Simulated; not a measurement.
## TiO2 monolayer (1T): modes against biaxial strain in the plane of the sheet

Wanted: the shifts of the zone-centre modes of TiO2 monolayer (1T) with strain.

Method: DFT PBE, scalar-relativistic, plane waves, PAW; PAW set soft_1.

## 1. Starting point

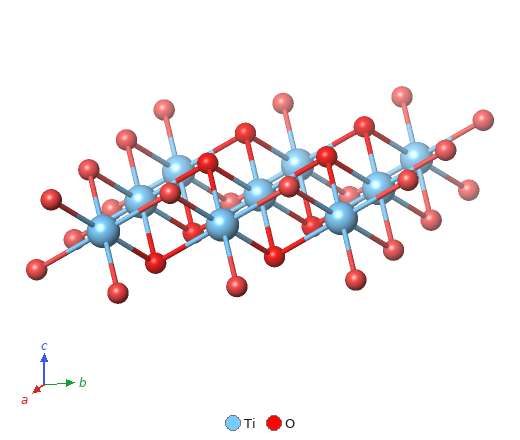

Start, viewed slightly off an axis; titanium blue, oxygen red. 2×2×1 cells are drawn. Some periodic images of atoms are drawn too.

The cell holds 3 atoms: 1 Ti and 2 O. Cell: a = 3.020 Å, b = 3.020 Å, c = 28.308 Å, α = 90.0°, β = 90.0°, γ = 120.0°. Vacuum lies along c. The height across the vacuum is the one that the program set for its solve, not the one typed.

## 2. A rough relaxation first

A rough relaxation comes first, because large forces or stress need no tight tolerances yet. The program lengthens the typed cell of 20.0 Å along the normal to 28.3 Å, as its cut-off of the electrostatics needs, and moves no atom.

Contents of input.yaml:

```yaml
crystal:
  lattice:
    - [3.02, 0.0, 0.0]
    - [-1.51, 2.6154, 0.0]
    - [0.0, 0.0, 20.0]
  atoms:
    - { symbol: Ti, position: [0.0, 0.0, 0.5] }
    - { symbol: O, position: [0.333333, 0.666667, 0.55635] }
    - { symbol: O, position: [0.666667, 0.333333, 0.44365] }
  periodic: [true, true, false]
kpoints:
  mp_grid: { grid: [9, 9, 1] }
hamiltonian:
  xc: pbe
  pseudopotentials: { kind: paw, paw: { folder: soft_1 } }
scf:
  occupations: { method: gaussian, width: 0.1 }
output:
  forces: true
  stress: true
  eigenvalues: true
relax:
  adjacent_minimum: "off"
  f_tol: 0.05
  max_steps: 80
  cell: { stress_2d_tol: 0.02 }
```

On the command line:

```
dft run input.yaml --threads 4 --pin off --max-ram 16384MiB --backend cpu --events-out ev --progress --plain --runs-dir out
```

Numbers of over 12 decimals in the logs are rounded to 6 here.

What it wrote:

```text
[...]
F+E_penalty+E_count = -3638.32568578 eV   max|allowed force component| = 9.891e-6 eV/Å   (the final SCF, on the basis selected at the relaxed cell)
  cell:  # Å, volume = 219.0692 Å³
    - [2.989309, 0.0, 0]
    - [-1.494654, 2.588817, 0]
    - [0, 0, 28.308]
  atoms:
    - { symbol: Ti, position: [0, 0, 0.353257] }
    - { symbol: O, position: [0.333333, 0.666667, 0.387346] }
    - { symbol: O, position: [0.666667, 0.333333, 0.319168] }
[key lines of the parts left out:]
SCF converged after 7 iterations
Free energy (F): -3638.325686 eV
Fermi energy:    -6.953006 eV
P = ½ c Tr σ = -0.0030 N/m
```

Elapsed: 9.1 s, on 4 threads of Arm Neoverse V1, shared host; peak memory 0.49 GiB; 32 s of CPU time.

Relaxation path:

```csv
step,energy less that of the first step (eV),largest force component (eV/Å),volume (Å³)
1,0.0000,2.8980,223.59
2,-0.4737,0.0010,230.76
3,-0.5394,0.0610,221.23
4,-0.5427,0.0136,219.03
5,-0.5427,0.0014,219.19
6*,-0.5410,0.0010,219.19
7,-0.5411,0.0000,219.07
8*,-0.5410,0.0000,219.07
```

Relaxation steps marked * repeat the geometry before them on a plane-wave basis chosen anew for their cell, so energy and pressure can jump there.

Forces are held to the 12 operations that the run works with; a distortion that breaks them can't arise in this run.

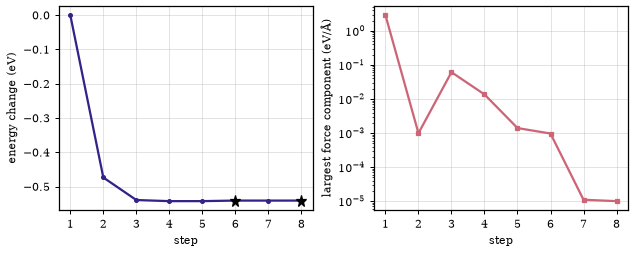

Energy and largest force along the relaxation. Stars mark steps on a basis chosen anew.

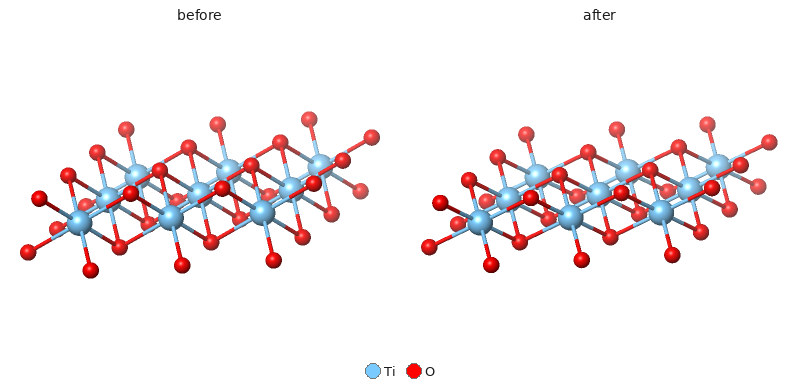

Before and after, at one scale.

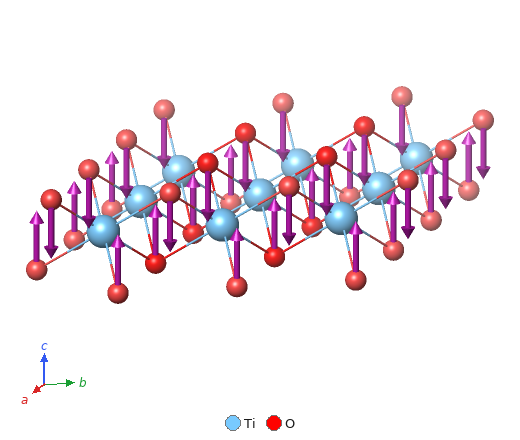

Displacements in the relaxation, exaggerated, measured against the changing cell; the longest in the cell stands for 0.16 Å. 2×2×1 cells are drawn. Some periodic images of atoms are drawn too.

```csv
cell as run,before,after,change
a (Å),3.020,2.989,-1.0 %
b (Å),3.020,2.989,-1.0 %
```

The atoms that moved most (Å, along periodic axes as changes of fractional coordinates times the final cell, across vacuum about the mean position):

```csv
atom,dx,dy,dz,length
O3,0.000,0.000,0.162,0.162
O2,0.000,0.000,-0.162,0.162
```

Final coordinates:

```
Ti O
1.0
     2.98931    0.00000    0.00000
    -1.49465    2.58882    0.00000
     0.00000    0.00000   28.30800
Ti O
1 2
Direct
  0.00000 0.00000 0.35326
  0.33333 0.66667 0.38735
  0.66667 0.33333 0.31917
```

This step gave:

```
gap on the k-mesh : 2.752 eV
area per atom     : 2.58 Å²
```

## 3. Relaxation

The cell and atoms are relaxed, since residual forces and stress would shift the frequencies.

Contents of input.yaml:

```yaml
crystal:
  lattice:
    - [2.9893087275, 0.0, 0.0]
    - [-1.4946543637, 2.5888172977, 0.0]
    - [0.0, 0.0, 28.308]
  atoms:
    - { symbol: Ti, position: [0.0, 0.0, 0.3532570298] }
    - { symbol: O, position: [0.3333333333, 0.6666666667, 0.3873456879] }
    - { symbol: O, position: [0.6666666667, 0.3333333333, 0.3191683718] }
  periodic: [true, true, false]
kpoints:
  mp_grid: { grid: [9, 9, 1] }
hamiltonian:
  xc: pbe
  pseudopotentials: { kind: paw, paw: { folder: soft_1 } }
scf:
  occupations: { method: gaussian, width: 0.02 }
output:
  forces: true
  stress: true
  eigenvalues: true
  write_density: true
  write_potential: true
  elf: true
  volumetric_format: npy
relax:
  adjacent_minimum: "off"
  f_tol: 0.005
  max_steps: 80
  cell: { stress_2d_tol: 0.02 }
```

What it wrote:

```text
[...]
Crystal: 3 atoms, lattice volume = 219.069 Å³
Basis set: ecut = 420 eV, 4187 PW (Γ), exchange–correlation on 40×40×384 points (8 copies of the dense FFT grid, shifted against one another)
Bands: 16, of which v1, the nominal top of the filled ones, is band 12 counted from 1 (11 counted from 0)
Symmetry: 12 space group operations
[...]
k-points: 12 of 81
[...]
SCF iter   1: F=—  HF=-3642.857194 eV  |F-HF|=—  |Δ(HF+E_count)|=         —  Δρ=9.01e-2  dr2=1.87e1  ethr=3.10e-3  ⟨swp⟩=11.8  Hψ=1613  notcnv=0
[...]
SCF iter  11: F=-3638.325686 eV  HF=-3638.325686 eV  |F-HF|=3.64e-10  |Δ(HF+E_count)|=   4.55e-9  Δρ=4.33e-7  dr2=2.92e-10  ethr=2.45e-11  ⟨swp⟩=8.8  Hψ=1357  notcnv=0
SCF 1 converged in 11 iterations: F = -3638.325686 eV  dr2 = 2.92e-10
[...]
relax step   1: F+E_penalty+E_count = -3638.32568578 eV  Δ(F+E_penalty+E_count) = +0.000e0 eV  max|allowed force component| = 1.594e-5 eV/Å  Δτ_max = 0.0000 Å  P = -0.003 N/m  Ω = 219.069 Å³  fix = [c, alpha, beta]  reactions: c -0.000 N/m  (11 SCF iters, dr2 threshold 1.00e-7 eV, accepted)
[...]
SCF iter   5: F=-3638.325686 eV  HF=-3638.325686 eV  |F-HF|=1.50e-11  |Δ(HF+E_count)|=  9.46e-11  Δρ=3.34e-8  dr2=1.17e-12  ethr=1.00e-12  ⟨swp⟩=9.5  Hψ=1497  notcnv=0
SCF 2 converged in 5 iterations: F = -3638.325686 eV  dr2 = 1.17e-12
relax step   2: F+E_penalty+E_count = -3638.32568578 eV  Δ(F+E_penalty+E_count) = -1.523e-10 eV  max|allowed force component| = 8.858e-6 eV/Å  Δτ_max = 0.0000 Å  P = -0.003 N/m  Ω = 219.069 Å³  fix = [c, alpha, beta]  reactions: c -0.000 N/m  stress off target by 3.03e-3 N/m on what of the cell is left free  SCF on the basis re-selected at this cell (its energy is not comparable with the rows above)  (5 SCF iters)
basis re-selected at this cell: Δ(F+E_penalty+E_count) = -1.523e-10 eV, ΔP = +0.000 N/m vs the last step (what re-selecting the basis moved, of the pressure what is left beyond the Pulay correction that the steps carried, after the strain that the cell walked since its last selection, with what the two solves' SCF thresholds leave and, on support functions, any second-order correction that the steps lacked; it is no  [...]
WARN: The output density's exchange-correlation potential varies sharply where the density is thin. Do not read a vacuum level from v_tot or v_xc, or from such a field of the output density. On a cell that repeats whose density bears no net charge and no dipole along the vacuum's axis use v_es (v_loc + v_h of the components); under efield.dipole_correction with no amplitude use v_es + v_field, which holds any externa [...]
SCF converged after 5 iterations
Free energy (F): -3638.325686 eV
[...]
Internal energy: -3638.325686 eV  (E = F + TS)
E sigma→0 (E₀):  -3638.325686 eV
Fermi energy:    -6.956136 eV
[...]
--- 2D stress c σ (N/m, compression-positive) ---
       -0.003028      -0.000000       0.000000
       -0.000000      -0.003028      -0.000000
        0.000000       0.000000       0.000000
  P = ½ c Tr σ = -0.0030 N/m
--- Band table (eV; the first three rows and the last of 12) ---
  k-point 0: bands = [... 8 lower, -11.9103, -8.9306, -8.4668, -8.4668, -5.5803, -5.5803, -3.8748, -1.3987]
  k-point 1: bands = [... 8 lower, -11.7562, -9.0793, -8.7253, -8.6678, -5.4225, -5.3032, -3.9245, -1.7971]
  k-point 2: bands = [... 8 lower, -11.3513, -10.1356, -9.1887, -8.3471, -5.2219, -4.8248, -4.0960, -2.3110]
  k-point 11: bands = [... 8 lower, -11.0600, -9.7225, -9.7225, -9.3611, -5.3714, -4.3067, -4.3067, -2.0057]
--- Relaxed structure (1 steps of the walk, 1 accepted, 1 SCFs on fresh bases) ---
[...]
cell:  # Å, volume = 219.0692 Å³
    - [2.989309, -2.8867492721709652e-11, 0.0]
    - [-1.494654, 2.588817, 0.0]
    - [0.0, 0.0, 28.308]
  atoms:
    - { symbol: Ti, position: [0.0, 0.0, 0.353257] }
    - { symbol: O, position: [0.333333, 0.666667, 0.387346] }
    - { symbol: O, position: [0.666667, 0.333333, 0.319168] }
```

The job ended after 2.6 s (4 threads; peak memory 0.48 GiB).

Little changed from the start: no atom moved by 0.005 Å and no cell edge by 0.1 %.

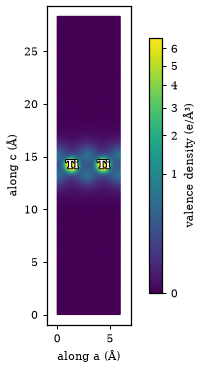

Valence density in the ac plane at fractional y = 0.000, with atoms of Ti within 0.2 Å of it. It is the smooth field of the valence electrons, not physical close to the nuclei. The map starts off the cell's origin, so that atoms lie inside it. The colour scale is stretched toward low values.

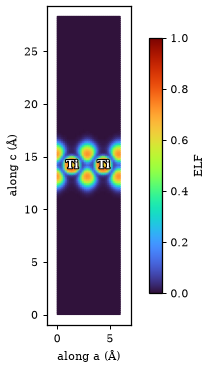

ELF in the ac plane at fractional y = 0.000, with atoms of Ti within 0.2 Å of it. It is the smooth field of the valence electrons, not physical close to the nuclei. The map starts off the cell's origin, so that atoms lie inside it.

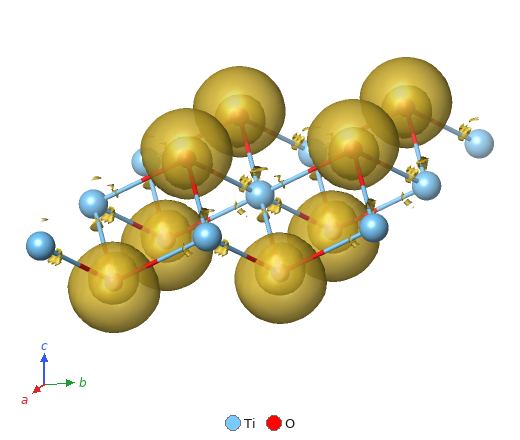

Surface of ELF = 0.77. 2×2×1 cells are drawn.

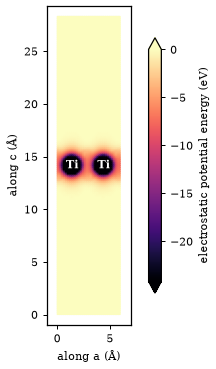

Electrostatic potential energy in the ac plane at fractional y = 0.000, with atoms of Ti within 0.2 Å of it. With pseudopotentials it is smooth inside the atoms' cores, unlike the true potential. The map starts off the cell's origin, so that atoms lie inside it.

## 4. Tight relaxation

Phonons need small forces and stress, so the relaxation is finished with tight tolerances on 9×9×1 k points.

Edit input.yaml of step 3 so:

```diff
@@ -16,3 +16,3 @@
 scf:
-  occupations: { method: gaussian, width: 0.02 }
+  occupations: { method: fixed }
 output:
@@ -27,4 +27,4 @@
   adjacent_minimum: "off"
-  f_tol: 0.005
-  max_steps: 80
-  cell: { stress_2d_tol: 0.02 }
+  f_tol: 0.001
+  max_steps: 60
+  cell: { stress_2d_tol: 0.002 }
```

What it wrote:

```text
[...]
Crystal: 3 atoms, lattice volume = 219.069 Å³
Basis set: ecut = 420 eV, 4187 PW (Γ), exchange–correlation on 40×40×384 points (8 copies of the dense FFT grid, shifted against one another)
Bands: 16, of which v1, the nominal top of the filled ones, is band 12 counted from 1 (11 counted from 0)
Symmetry: 12 space group operations
[...]
k-points: 12 of 81
[...]
--- Relaxed structure (2 steps of the walk, 2 accepted, 1 SCFs on fresh bases) ---
[...]
cell:  # Å, volume = 219.0639 Å³
    - [2.989273, -2.8867145361074408e-11, 0]
    - [-1.494636, 2.588786, 0]
    - [0, 0, 28.308]
  atoms:
    - { symbol: Ti, position: [0, 0, 0.353257] }
    - { symbol: O, position: [0.333333, 0.666667, 0.387346] }
    - { symbol: O, position: [0.666667, 0.333333, 0.319168] }
[key lines of the parts left out:]
SCF converged after 10 iterations
Free energy (F): -3638.325688 eV
Fermi energy:    -8.332382 eV
P = ½ c Tr σ = -0.0010 N/m
```

Run time: 3.6 s. Hardware: 4 threads; peak memory 0.48 GiB; 13 s of CPU time.

Little changed from the start: no atom moved by 0.005 Å and no cell edge by 0.1 %.

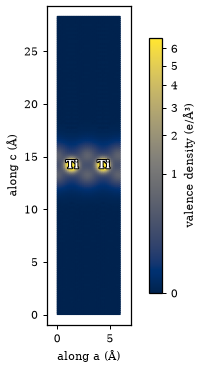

Valence density in the ac plane at fractional y = 0.000, with atoms of Ti within 0.2 Å of it. It is the smooth field of the valence electrons, not physical close to the nuclei. The map starts off the cell's origin, so that atoms lie inside it. The colour scale is stretched toward low values.

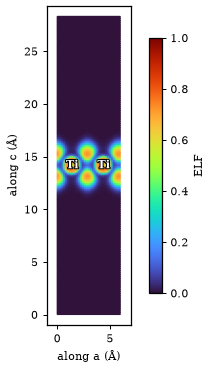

ELF in the ac plane at fractional y = 0.000, with atoms of Ti within 0.2 Å of it. It is the smooth field of the valence electrons, not physical close to the nuclei. The map starts off the cell's origin, so that atoms lie inside it.

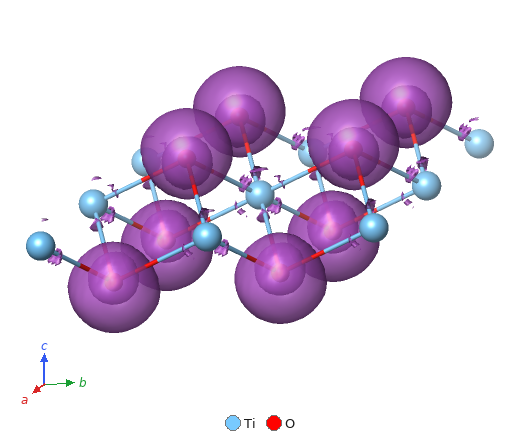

Surface of ELF = 0.77. 2×2×1 cells are drawn.

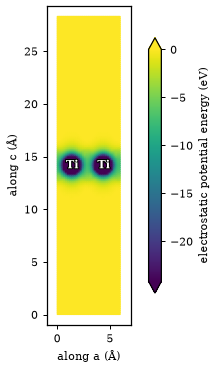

Electrostatic potential energy in the ac plane at fractional y = 0.000, with atoms of Ti within 0.2 Å of it. With pseudopotentials it is smooth inside the atoms' cores, unlike the true potential. The map starts off the cell's origin, so that atoms lie inside it.

The largest force component left is 0.15 meV/Å, within the tolerances set.

## 5. Modes at rest

The force constants come from the linear response of the density to a displacement.

The modes at rest are the reference of the series.

input.yaml, the sections that differ from step 4:

```yaml
crystal:
  lattice:
    - [2.9892727574, 0.0, 0.0]
    - [-1.4946363787, 2.5887861468, 0.0]
    - [0.0, 0.0, 28.308]
  atoms:
    - { symbol: Ti, position: [0.0, 0.0, 0.3532570298] }
    - { symbol: O, position: [0.3333333333, 0.6666666667, 0.3873464766] }
    - { symbol: O, position: [0.6666666667, 0.3333333333, 0.319167583] }
  periodic: [true, true, false]
output:
  eigenvalues: true
phonons:
  method: dfpt
# kpoints, hamiltonian, scf: as in step 4
# relax: removed
```

What it wrote:

```text
Warning: crystal.symmetry: narrowed to the stabiliser of the run's FFT grids — unitary ops 12 → 6. A phonons.method: dfpt run fills in the rows of the dynamical matrix that it does not solve by its symmetry operations, which is exact only for operations that map its FFT grids onto themselves: filled in by any other, the frequencies could depend on the order in which like atoms are typed, or, by more than the grids' own error, on where the crystal sits among the grids' points. Excluded: 6 operations. The run can therefore solve more perturbations, solve them on more k-points, or both, and cost more. [rest of the remark cut]
[...]
Crystal: 3 atoms, lattice volume = 219.064 Å³
Basis set: ecut = 420 eV, 4187 PW (Γ), exchange–correlation on 40×40×384 points (8 copies of the dense FFT grid, shifted against one another)
Bands: 16, of which v1, the nominal top of the filled ones, is band 12 counted from 1 (11 counted from 0)
Symmetry: 12 space group operations
k-points: 25 of 81 (irreducible under 2 space group operations, time reversal used)
[...]
SCF iter   1: F=—  HF=-3642.856978 eV  |F-HF|=—  |Δ(HF+E_count)|=         —  Δρ=9.01e-2  dr2=1.87e1  ethr=3.10e-3  ⟨swp⟩=6.5  Hψ=2358  notcnv=0  defer=48
[...]
SCF iter  15: F=-3638.325688 eV  HF=-3638.325688 eV  |F-HF|=6.28e-11  |Δ(HF+E_count)|=  3.01e-10  Δρ=1.78e-7  dr2=8.18e-11  ethr=1.00e-12  ⟨swp⟩=15.6  Hψ=4536  notcnv=0
SCF 1 converged in 15 iterations: F = -3638.325688 eV  dr2 = 8.18e-11
[...]
DFPT response loops at Γ: preconditioner auto → none (the input reference at scf.mixing.eps_inf says where Resta's filter doesn't serve); β = 0.50; Broyden in place of MSR1
SCF converged after 15 iterations
Free energy (F): -3638.325688 eV
[...]
Internal energy: -3638.325688 eV  (E = F + TS)
E sigma→0 (E₀):  -3638.325688 eV
Fermi energy:    -8.332377 eV
[...]
--- Band table (eV; the first three rows and the last of 25) ---
  k-point 0: bands = [... 8 lower, -11.9103, -8.9307, -8.4668, -8.4668, -5.5803, -5.5803, -3.8749, -1.3987]
  k-point 1: bands = [... 8 lower, -11.7564, -9.0794, -8.7253, -8.6679, -5.4225, -5.3032, -3.9245, -1.7971]
  k-point 2: bands = [... 8 lower, -11.3514, -10.1358, -9.1887, -8.3472, -5.2220, -4.8248, -4.0960, -2.3110]
  k-point 24: bands = [... 8 lower, -10.8327, -10.0789, -10.0419, -8.5993, -4.9460, -4.4986, -4.4735, -2.0571]
--- Phonons (Γ-DFPT): 6 representative perturbations + reference, on 25 of 81 k-points (Σ response iterations 29) ---
  ASR residual: 2.864e-4 → 0.000e0 eV/Å²; symmetrization residual: 8.577e-6 eV/Å²
  The last average, over the group as it would stand without the narrowing to the FFT grids, took up to 1.266e-6 eV/Å² of the zone centre's force constants
  ASR residual per site (eV/Å²): 2.86e-4 7.65e-5 7.20e-5
  Γ frequencies (cm⁻¹): 0.00 0.00 0.00 110.91 110.91 480.44 480.44 577.28 617.58
  non-analytic LO–TO correction: not included (Born effective charges unavailable; polar crystals: no LO–TO splitting at Γ)
```

Wall time 17 s (4 threads); peak memory 0.71 GiB; 62 s of CPU time.

This step gave:

```yaml
sum_rule_residual_before_enforcement: 2.86e-4 eV/Å²
point_group: -3m
highest_optical_mode_at_the_zone_centre_no_lo_to_term: 617.6 cm⁻¹
lowest_optical_zone_centre_mode: 110.9 cm⁻¹
```

Without the LO-TO term. Patterns of degenerate modes are one choice out of their space. The modes at Γ (shares of kinetic energy by element, %):

```csv
mode,frequency (cm⁻¹),symmetry,Ti %,O %
1,0.0,acoustic,60,40
2,0.0,acoustic,60,40
3,0.0,acoustic,60,40
4,110.9,Eu,40,60
5,110.9,Eu,40,60
6,480.4,Eg,0,100
7,480.4,Eg,0,100
8,577.3,A1g,0,100
9,617.6,A2u,40,60
```

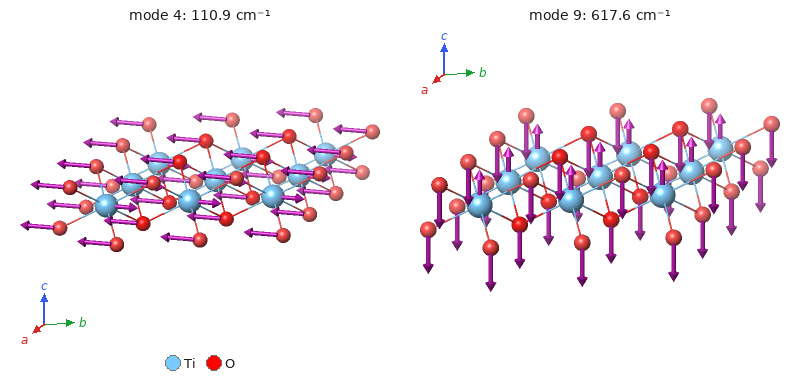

Displacement patterns of modes 4 and 9 at Γ; arrows are exaggerated. 2×2×1 cells are drawn. Some periodic images of atoms are drawn too.

Before it was imposed, the acoustic sum rule was missed by 2.9e-4 eV/Å². Small misses are needed for a sound result but don't prove that mesh and cutoff are converged. The lowest optical mode is real, 111 cm⁻¹.

[end of part 1 of 2]

[Logs are printed without paths, hosts, clocks, repeated set-up lines and the standing remarks that a program may print on its own settings, such as how far it seeks lower states.]

[Hosts, paths, dates, database ids (printed as entryN), source tags and the programs' standing remarks are cut or masked in the printed files.]
